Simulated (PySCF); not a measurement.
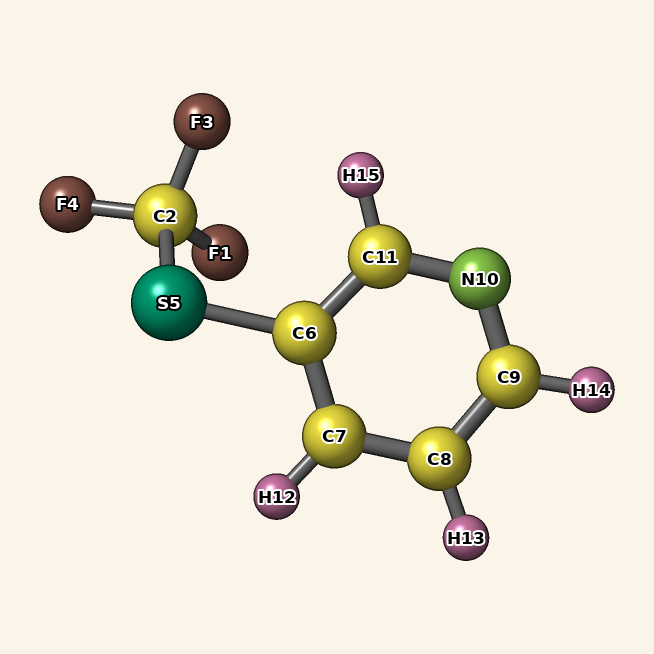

The thickness of each stick grows with its Mayer bond order. The computed structure is the end point of a GFN2-xTB optimisation. No frequency run is at hand to confirm it as a minimum. Method: PBE0/pcSseg-1 (PySCF 2.14.0).

List the Mayer bond orders of F1–C2, C2–F3, C2–F4, C2–S5, S5–C6, C6–C7, C6–C11, C7–C8, C8–C9, C9–N10, N10–C11 (bonds between heavy atoms, one of each equivalent set).

```csv
bond,Mayer order,length (Å)
F1–C2,1.01,1.334
C2–F3,1.00,1.335
C2–F4,1.03,1.327
C2–S5,0.99,1.828
S5–C6,1.05,1.790
C6–C7,1.37,1.388
C6–C11,1.30,1.391
C7–C8,1.43,1.385
C8–C9,1.39,1.387
C9–N10,1.46,1.321
N10–C11,1.49,1.317
```

The PBE0/pcSseg-1 NMR shielding run behind this (15 atoms in its input) took 53 s (wall time) on one thread (processor not recorded).
